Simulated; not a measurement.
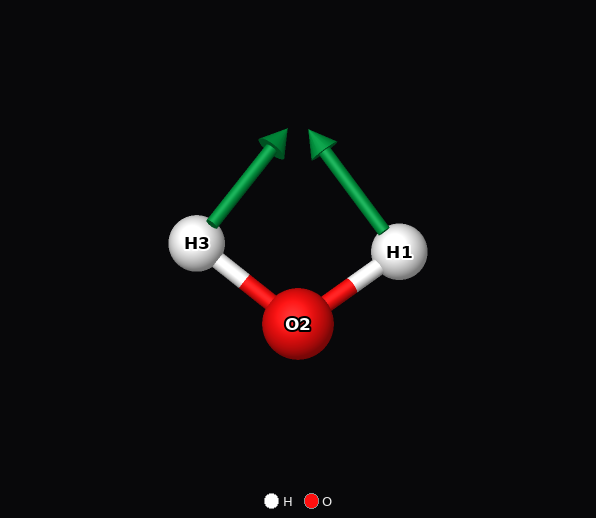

The arrows show one normal mode. Harmonic vibrations computed with RKS PBE0-D4/def2-TZVP at a stationary point of the same level.

Question: What kind of motion is it?

Answer: Mostly H–O–H bending.

Question: Estimate its harmonic wavenumber.

Answer: 1623 cm⁻¹; it is mode 1 of 3 counted from the lowest.

Timing: the PBE0-D4/def2-TZVP vibrational analysis behind this (3 atoms in its input) took 0.5 s on 4 threads of AMD EPYC 9R45. The host was shared, and the program was a development build.
